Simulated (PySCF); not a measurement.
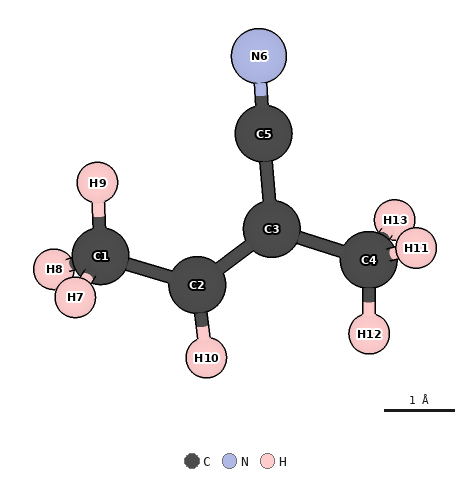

*The input geometry (ball-and-stick view, seen at a tilt; atoms are numbered from 1 in the order of the input).*

## Run report: C$_{5}$H$_{7}$N, spin–spin coupling calculation

System: C$_{5}$H$_{7}$N.
Method: wB97X/def2-SVP indirect spin-spin coupling, non-relativistic, gas phase (PySCF 2.14.0).

The geometry comes from this level: GFN2-xTB. Figures and captions count atoms from 1; the log counts them from 0 in places.

## Input file
```
{"job": {"kind": "j", "xc": "wB97X", "basis": "def2-SVP"}, "charge": 0, "multiplicity": 1}
C     -1.892084    -0.585346     0.086980
C     -0.412231    -0.727884     0.145177
C      0.466853     0.259188    -0.048453
C      1.956766     0.087315     0.015676
C      0.030313     1.574596    -0.333314
N     -0.297046     2.649738    -0.563854
H     -2.332342    -0.882372     1.039380
H     -2.299432    -1.245444    -0.679490
H     -2.183671     0.438424    -0.135158
H     -0.040417    -1.721348     0.363405
H      2.377945     0.732675     0.786370
H      2.210118    -0.945929     0.240424
H      2.410838     0.366873    -0.934870
```

The first line tells a small driver script what to run in PySCF; the rest is the geometry in Å.

Hardware: 1 CPU thread, shared host.

Launch command:
```bash
OMP_NUM_THREADS=1 python <driver script> task.json out
```

## What the program printed
```
coarse grid: 10832 points
cycle   1  E = -249.1083876688  dE =  9.254e-01  |g| = 4.864e-01  |ddm| = 3.782e+00
cycle   2  E = -249.0704044881  dE =  3.798e-02  |g| = 6.993e-01  |ddm| = 9.684e-01
cycle   3  E = -249.1746139420  dE = -1.042e-01  |g| = 3.270e-02  |ddm| = 5.073e-01
cycle   4  E = -249.1750523836  dE = -4.384e-04  |g| = 1.592e-02  |ddm| = 9.363e-02
cycle   5  E = -249.1751215826  dE = -6.920e-05  |g| = 5.608e-03  |ddm| = 2.485e-02
cycle   6  E = -249.1751301498  dE = -8.567e-06  |g| = 1.373e-03  |ddm| = 8.239e-03
final grid: 104640 points
cycle   7  E = -249.2143670399  dE = -4.694e-05  |g| = 3.844e-03  |ddm| = 2.598e-02
cycle   8  E = -249.2143664815  dE =  5.583e-07  |g| = 4.291e-03  |ddm| = 7.148e-03
cycle   9  E = -249.2143703903  dE = -3.909e-06  |g| = 7.451e-04  |ddm| = 3.440e-03
cycle  10  E = -249.2143704994  dE = -1.091e-07  |g| = 3.148e-04  |ddm| = 8.085e-04
cycle  11  E = -249.2143705231  dE = -2.366e-08  |g| = 5.095e-05  |ddm| = 3.725e-04
cycle  12  E = -249.2143705243  dE = -1.218e-09  |g| = 2.120e-05  |ddm| = 1.052e-04
cycle  13  E = -249.2143705245  dE = -2.339e-10  |g| = 4.416e-06  |ddm| = 6.299e-05
```

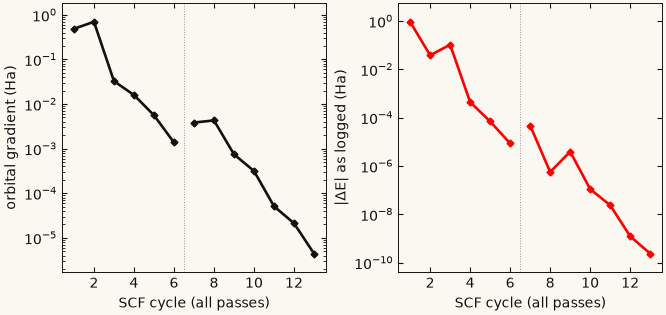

*Convergence of the self-consistent field: orbital gradient and size of the energy change against the SCF cycle. The dotted line marks the change from a coarse to the final integration grid.*

The first 6 cycles use a coarse grid, the final grid takes over at cycle 7, and the field converges after 13 cycles in all.

```
converged SCF energy = -249.2143705245

Indirect spin-spin couplings (Hz)
  i      j    bonds     total        FC       PSO       DSO        SD
  0 C    1 C    1     98.486    99.487    -1.189     0.188         -
  0 C    2 C    2     -1.595    -1.227    -0.340    -0.028         -
  0 C    3 C    3      6.604     6.683    -0.005    -0.074         -
  0 C    4 C    3      7.879     7.903    -0.066     0.042         -
  0 C    5 N    4      0.267     0.295    -0.039     0.015    -0.003
  0 C    6 H    1    153.794   152.220     0.939     0.636         -
  0 C    7 H    1    153.611   152.036     0.939     0.636         -
  0 C    8 H    1    157.969   156.529     0.747     0.692         -
  0 C    9 H    2      2.164     2.379     0.097    -0.312         -
  0 C   10 H    4     -1.491    -1.406     0.194    -0.279         -
  0 C   12 H    4     -1.493    -1.407     0.193    -0.279         -
  1 C    2 C    1    187.241   195.869    -8.861     0.232         -
  1 C    3 C    2     -0.337    -0.028    -0.274    -0.036         -
  1 C    4 C    2     -7.050    -7.313     0.253     0.010         -
  1 C    5 N    3     -6.045    -5.478     0.445     0.040    -1.051
  1 C    6 H    2    -13.268   -13.186     0.073    -0.155         -
  1 C    7 H    2    -13.333   -13.253     0.074    -0.155         -
  1 C    8 H    2     -5.855    -5.519    -0.170    -0.166         -
  1 C    9 H    1    205.005   204.436    -0.306     0.875         -
  1 C   10 H    3     10.667    10.864     0.161    -0.359         -
  1 C   11 H    3      6.669     6.949    -0.346     0.066         -
  1 C   12 H    3     10.684    10.882     0.161    -0.359         -
  2 C    3 C    1    100.407   100.772    -0.592     0.227         -
  2 C    4 C    1    177.867   179.569    -2.012     0.309         -
  2 C    5 N    2      3.935     2.801     0.341     0.063     0.730
  2 C    6 H    3     11.880    12.057     0.151    -0.328         -
  2 C    7 H    3     11.854    12.031     0.150    -0.327         -
  2 C    8 H    3      7.090     7.382    -0.361     0.069         -
  2 C    9 H    2     -2.454    -0.770    -1.378    -0.306         -
  2 C   10 H    2    -11.719   -11.756     0.098    -0.061         -
  2 C   11 H    2     -5.118    -4.938    -0.098    -0.082         -
  2 C   12 H    2    -11.685   -11.721     0.098    -0.062         -
  3 C    4 C    2      1.698     1.681    -0.011     0.027         -
  3 C    5 N    3     -2.367    -2.424    -0.003     0.033     0.027
  3 C    6 H    4     -1.999    -1.920     0.185    -0.265         -
  3 C    7 H    4     -2.007    -1.927     0.185    -0.265         -
  3 C    8 H    4     -0.469    -0.368     0.170    -0.270         -
  3 C    9 H    3      7.566     7.639    -0.078     0.005         -
  3 C   10 H    1    156.531   155.061     0.810     0.660         -
  3 C   11 H    1    157.878   156.429     0.780     0.669         -
  3 C   12 H    1    156.701   155.232     0.809     0.660         -
  4 C    5 N    1    -63.134   -58.388     0.629    -0.010    -5.364
  4 C    6 H    4     -4.628    -4.598     0.111    -0.141         -
  4 C    7 H    4     -4.635    -4.605     0.111    -0.141         -
  4 C    8 H    4     -0.199    -0.434    -0.285     0.519         -
  4 C    9 H    3     14.268    14.362     0.339    -0.434         -
  4 C   10 H    3      4.297     4.234    -0.050     0.113         -
  4 C   11 H    3      9.490     9.583     0.293    -0.386         -
  4 C   12 H    3      4.277     4.216    -0.050     0.111         -
  5 N    6 H    5     -1.211    -1.274    -0.037     0.098     0.002
  5 N    7 H    5     -1.217    -1.280    -0.037     0.098     0.002
  5 N    9 H    4      0.828     0.582    -0.038     0.190     0.094
  5 N   10 H    4      0.879     0.851    -0.022     0.079    -0.029
  5 N   11 H    4     -0.431    -0.464    -0.173     0.180     0.027
  5 N   12 H    4      0.881     0.853    -0.023     0.080    -0.029
  6 H    7 H    2    -14.959   -14.473     2.155    -2.641         -
  6 H    8 H    2     -9.663    -9.122     2.066    -2.607         -
  6 H    9 H    3      3.618     3.785     0.541    -0.708         -
  6 H   10 H    5      3.607     3.869     0.560    -0.821         -
  6 H   12 H    5      2.702     3.085     0.862    -1.245         -
  7 H    8 H    2     -9.661    -9.121     2.065    -2.605         -
  7 H    9 H    3      3.617     3.785     0.544    -0.712         -
  7 H   10 H    5      2.710     3.093     0.862    -1.245         -
  7 H   12 H    5      3.622     3.884     0.559    -0.820         -
  8 H    9 H    3      7.400     8.400     1.882    -2.882         -
  8 H   10 H    5     -0.185     0.102     0.637    -0.924         -
  8 H   11 H    5     -0.380    -0.007     0.805    -1.178         -
  8 H   12 H    5     -0.184     0.102     0.637    -0.924         -
  9 H   10 H    4     -2.740    -2.378     0.777    -1.140         -
  9 H   11 H    4      0.487    -0.031    -1.174     1.692         -
  9 H   12 H    4     -2.743    -2.381     0.778    -1.140         -
 10 H   11 H    2     -9.605    -9.037     2.090    -2.658         -
 10 H   12 H    2    -13.132   -12.680     2.086    -2.539         -
 11 H   12 H    2     -9.602    -9.033     2.092    -2.661         -
```

## Key numbers

| quantity | value |
| --- | --- |
| outcome | converged |
| total energy | −249.214371 hartree |
| HOMO | −9.80 eV |
| LUMO | 1.25 eV |
| dipole moment | 3.92 D |
| wall time | 20 s |
| peak memory | 0.59 GiB |

## Notes

Settings chosen away from the usual ones: wB97X/def2-SVP.

Hardware used: one thread of Arm Neoverse V1. The machine was shared with other jobs.
